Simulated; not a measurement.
## LaAu2Si2: single-point calculation

LaAu2Si2 (I4/mmm, 5 atoms in the cell), computed with DFT PBEsol, scalar-relativistic, plane waves, PAW, no spin polarisation.

The structure was built on a prototype by a generator; it need not be a known phase. Figures and captions count atoms from 1; the log counts them from 0 in places.

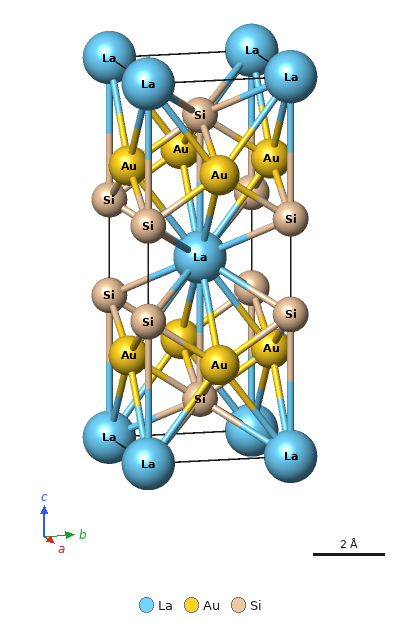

Figure 1. The input geometry (ball-and-stick view of the cell 2 times as large as that of the calculation, set on its symmetry axes, seen slightly off an axis). An atom can appear more than once, as a periodic image.

## Summary

```tsv
quantity	value
outcome	converged
space group (tolerance 0.01 Å)	I4/mmm (139)
electrons treated	57
free energy	−33421.5841 eV
Fermi energy	14.866 eV
gap on the k-point mesh	none (metallic)
pressure	1.16 GPa
largest force (length of the vector)	1.505 eV/Å
hardware	8 threads of Arm Neoverse V2, 24 GiB of memory available, shared host
wall time	1 s (CPU time 6.2 s)
peak memory	0.54 GiB
```

Spin–orbit coupling is left out, which matters for Au.

## Input file
```yaml
crystal:
  lattice:
    - [-2.09773645, 2.09773645, 5.49357713]
    - [2.09773645, -2.09773645, 5.49357713]
    - [2.09773645, 2.09773645, -5.49357713]
  atoms:
    - { symbol: La, position: [0.0, 0.0, 0.0] }
    - { symbol: Au, position: [0.75, 0.25, 0.5] }
    - { symbol: Au, position: [0.25, 0.75, 0.5] }
    - { symbol: Si, position: [0.374, 0.374, 0.0] }
    - { symbol: Si, position: [0.626, 0.626, 0.0] }
basis:
  ecutwfc: 420
kpoints:
  mp_grid: { grid: [6, 6, 6] }
hamiltonian:
  xc: pbesol
scf:
  occupations: { method: gaussian, width: 0.1 }
output:
  forces: true
  stress: true
  eigenvalues: true
```

Launched with:
```bash
dft run input.yaml --threads 8 --pin off --max-ram 14336MiB --backend cpu --events-out ev --progress --plain --runs-dir out
```

## Log
```
basis.fft_grid_basis auto: the FFT boxes are laid along the combinations [[1, 0, 1], [0, 1, 1], [0, 0, 1]] of the cell's own vectors, 4.195, 4.195 and 6.243 Å long. The dense box has 30×30×45 points. Along the cell's own vectors, as sized, it would have 45×45×45, 2.25 times as many. Of the 16 symmetry operations that the crystal satisfies within crystal.symmetry.tolerance (time reversal apart; of a slab, those that keep its plane) the dense box along the cell's own vectors carries 16, and the one as laid loses 12 of those. basis.fft_grid_basis: typed keeps the cell's own vectors: state it where this run's energies or levels are differenced outside the engine with another run's, or held beside a run that keeps those vectors.
Engine: dft, aarch64-unknown-linux-gnu
Pseudopotentials: kind: paw
Pseudopotential: La, paw, valence charge 11, recommended cutoff 420 eV (normal), La.paw
Pseudopotential: Au, paw, valence charge 19, recommended cutoff 420 eV (normal), Au.paw
Pseudopotential: Si, paw, valence charge 4, recommended cutoff 420 eV (normal), Si.paw
Functional definition: PBEsol
  exchange = pbesol_x
  correlation = pbesol_c
Crystal: 5 atoms, lattice volume = 96.698 Å³
Basis set: ecut = 420 eV, 1887 PW (Γ), FFT grids on a1+a3, a2+a3, a3, exchange–correlation on 60×60×90 points (8 copies of the dense FFT grid, shifted against one another)
Bands: 35, of which v1, the nominal top of the filled ones, is band 29 counted from 1 (28 counted from 0)
Symmetry: 16 space group operations
Space group: I4/mmm (ITA 139), of the structure as read, at distance tolerance 4.6e-5 Å
k-points: 30 of 216
Non-local potential: La, projectors of the file, l = 0: 3, l = 1: 2, l = 2: 2, l = 3: 3
Non-local potential: Au, projectors of the file, l = 0: 3, l = 1: 2, l = 2: 2, l = 3: 1
Non-local potential: Si, projectors of the file, l = 0: 2, l = 1: 2, l = 2: 2
PAW form: soft (Blöchl's): semilocal exchange-correlation on the pseudo side does not see the compensation charge
PAW frozen core: La, regenerated for the run's functional, and the local potential with it (the file was generated under x = pbe(κ = 0.804, μ = 0.2195149727645171), c = pbe(β = 0.06672455060314922))
PAW frozen core: Au, regenerated for the run's functional, and the local potential with it (the file was generated under x = pbe(κ = 0.804, μ = 0.2195149727645171), c = pbe(β = 0.06672455060314922))
PAW frozen core: Si, regenerated for the run's functional, and the local potential with it (the file was generated under x = pbe(κ = 0.804, μ = 0.2195149727645171), c = pbe(β = 0.06672455060314922))
PAW one-centre angular grid: La, 590 points (default); XC on 64 Gauss nodes
PAW one-centre angular grid: Au, 590 points (default); XC on 64 Gauss nodes
PAW one-centre angular grid: Si, 110 points (default); XC on 64 Gauss nodes
Initial density: superposition of atomic densities (neutral atoms: chi_scale 0, normalization atom), corrected by the library's trained network
Initial wavefunctions: pseudopotential atomic-orbital guess
Functional: x = pbesol(κ = 0.804, μ = 0.12345679012345678), c = pbesol(β = 0.046)
SCF iter   1: F=—  HF=-33421.589432 eV  |F-HF|=—  |Δ(HF+E_count)|=         —  Δρ=3.60e-3  dr2=2.03e-2  ethr=1.77e-3  ⟨swp⟩=5.7  Hψ=4047  notcnv=0
preconditioner: auto → Resta (q_TF=auto, 2.498 Å⁻¹)  ε∞=8.6  [insulator: Δε(μ)=0.127 eV  Ē_g=8.577 eV  σ=0.100 eV  W_gap=0.63  n_scr=32 (ndim 8)  ℏωp=23.6 eV  f_vac=0.000  D(μ)=1.09/eV (n_scr^D=2)  ε∞_Penn≈8.6]
SCF iter   2: F=—  HF=-33421.586020 eV  |F-HF|=—  |Δ(HF+E_count)|=   3.41e-3  Δρ=1.91e-3  dr2=6.53e-3  ethr=3.57e-5  ⟨swp⟩=2.1  Hψ=1983  notcnv=0  defer=4
SCF iter   3: F=—  HF=-33421.584170 eV  |F-HF|=—  |Δ(HF+E_count)|=   1.85e-3  Δρ=4.46e-4  dr2=3.26e-4  ethr=1.15e-5  ⟨swp⟩=2.0  Hψ=1504  notcnv=0  defer=2
automatic band count: iteration 3 solves 34 bands in place of 35: the levels show a gap, and the empty bands left out lie too high to hold charge; the band table lists the bands solved (type scf.n_extra_bands for more)
SCF iter   4: F=—  HF=-33421.584092 eV  |F-HF|=—  |Δ(HF+E_count)|=   7.78e-5  Δρ=1.40e-4  dr2=1.74e-5  ethr=5.71e-7  ⟨swp⟩=2.0  Hψ=1766  notcnv=0  defer=2
SCF iter   5: F=—  HF=-33421.584083 eV  |F-HF|=—  |Δ(HF+E_count)|=   8.41e-6  Δρ=4.29e-5  dr2=2.22e-6  ethr=3.05e-8  ⟨swp⟩=2.0  Hψ=1577  notcnv=0  defer=2
SCF iter   6: F=—  HF=-33421.584083 eV  |F-HF|=—  |Δ(HF+E_count)|=   3.44e-7  Δρ=9.70e-6  dr2=1.01e-7  ethr=3.90e-9  ⟨swp⟩=2.0  Hψ=1613  notcnv=0  defer=2
SCF iter   7: F=-33421.584083 eV  HF=-33421.584083 eV  |F-HF|=4.87e-10  |Δ(HF+E_count)|=   7.61e-9  Δρ=1.67e-6  dr2=2.40e-9  ethr=1.75e-10  ⟨swp⟩=8.9  Hψ=4543  notcnv=0
SCF 1 converged in 7 iterations: F = -33421.584083 eV  dr2 = 2.40e-9
  greatest PAW one-centre occupation: 1.001 electrons in one spin orbital (limit 2), on the Au atom at site 2 (counted from 0), in its partial waves of l = 0
SCF converged after 7 iterations
Free energy (F): -33421.584083 eV
Harris-Foulkes:  -33421.584083 eV  (|F-HF|=4.87e-10)
Internal energy: -33421.578742 eV  (E = F + TS)
E sigma→0 (E₀):  -33421.581412 eV
Entropy (-TS):   -0.005341 eV (-1.068 meV/atom)
Fermi energy:    14.866270 eV
--- Per-component energies (eV) ---
  E_band       = -612.356488
  E_kinetic    = 1485.101827
  E_local      = -6081.074375  (includes V_loc(G=0)·N_el)
  E_nonlocal   = 296.828231
  E_hartree    = 2638.127389
  E_xc         = -705.384145
  E_vxc        = -796.189989  (∫ρ·V_xc dr)
  E_paw        = -25455.058086  (= ΣΔE_a)
  E_vpaw       = -793.282013  (= ΣTr[D̂ρ^β])
  E_aug_tail   = 0.002681  (compensation charges beyond the density's cutoff)
  E_ewald      = -5600.973855
  E_core_change = 0.851589  (= ΣΔE_core)
  E_smearing   = -0.005341  (= −TS)
  E_closure    = 0.000000  (closes the sum)
  Σ components = -33421.584083   (vs F -33421.584083, Δ=0.00e0)
--- Forces (eV/Å), atoms counted from 1 ---
  atom   1  La    -0.00000000     0.00000000    -0.00000000
  atom   2  Au    -0.00000000     0.00000000     0.00000000
  atom   3  Au    -0.00000000    -0.00000000     0.00000000
  atom   4  Si    -0.00000000    -0.00000000     1.50542347
  atom   5  Si     0.00000000     0.00000000    -1.50542347
  max |Σ_I F_I| component: 4.44e-16 eV/Å
--- Stress (GPa, compression-positive) ---
        5.417342      -0.000000       0.000000
       -0.000000       5.417342       0.000000
       -0.000000      -0.000000      -7.354611
  P = ⅓ Tr σ = 1.1600 GPa (11.600 kbar)
--- Band table (eV; the first three rows and the last of 30) ---
  k-point 0: bands = ["-91.9017", "-91.8966", "-43.3273", "-43.3273", "-43.2945", "-43.2797", "-43.2499", "-43.2499", "-17.7121", "-1.5765", "-1.3272", "-1.3272", "3.4083", "5.6867", "7.6023", "7.8718", "8.2505", "8.2505", "9.7784", "9.7784", "9.9315", "10.3013", "10.6073", "10.9728", "11.7442", "12.7556", "12.7556", "13.9829", "15.7333", "15.7333", "15.7640", "16.8662", "16.8771", "17.0295"]
  k-point 1: bands = ["-91.9011", "-91.8972", "-43.3293", "-43.3063", "-43.2926", "-43.2815", "-43.2714", "-43.2482", "-17.7022", "-1.5526", "-1.4453", "-1.4004", "3.9637", "5.8543", "7.6683", "8.1855", "8.3311", "8.5682", "9.0191", "9.4285", "9.8458", "10.2669", "10.3113", "10.8846", "10.9561", "12.7101", "12.8536", "13.7937", "14.3757", "16.3291", "16.7573", "16.8363", "16.9177", "16.9619"]
  k-point 2: bands = ["-91.8998", "-91.8985", "-43.3334", "-43.3142", "-43.2888", "-43.2851", "-43.2642", "-43.2448", "-17.6828", "-1.5967", "-1.5425", "-1.5090", "5.0085", "6.1202", "7.2467", "7.8203", "8.7447", "8.7819", "9.2164", "9.3961", "9.4167", "9.8424", "10.1225", "10.4910", "10.9513", "12.4134", "12.6076", "13.4404", "13.9581", "16.2783", "16.3324", "16.7946", "16.8521", "16.9621"]
  k-point 29: bands = ["-91.9017", "-91.8966", "-43.3273", "-43.3273", "-43.2945", "-43.2797", "-43.2499", "-43.2499", "-17.7108", "-1.6807", "-1.3205", "-1.3205", "4.1855", "5.0253", "7.8658", "7.8782", "8.1015", "8.1015", "8.7661", "9.6702", "9.7238", "9.7238", "10.6090", "11.7442", "13.2174", "13.2174", "13.7027", "14.4074", "15.4203", "16.3861", "16.6370", "16.6370", "16.9210", "17.0666"]
```

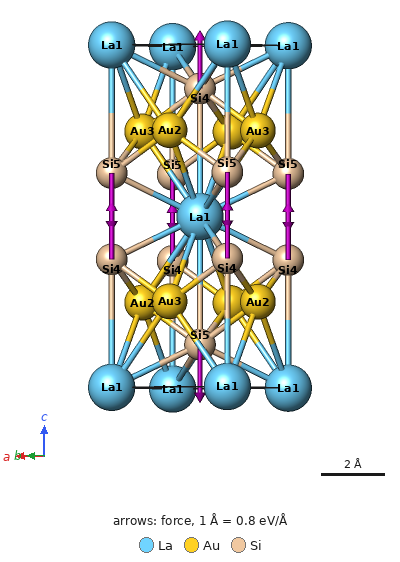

Figure 2. Forces on the atoms as pink arrows (ball-and-stick view of the cell 2 times as large as that of the calculation, set on its symmetry axes, seen at an oblique angle; atoms are numbered from 1 in the order of the input). The largest act on Si4, Si5 (1.51 eV/Å). The geometry is not a stationary point of this energy.
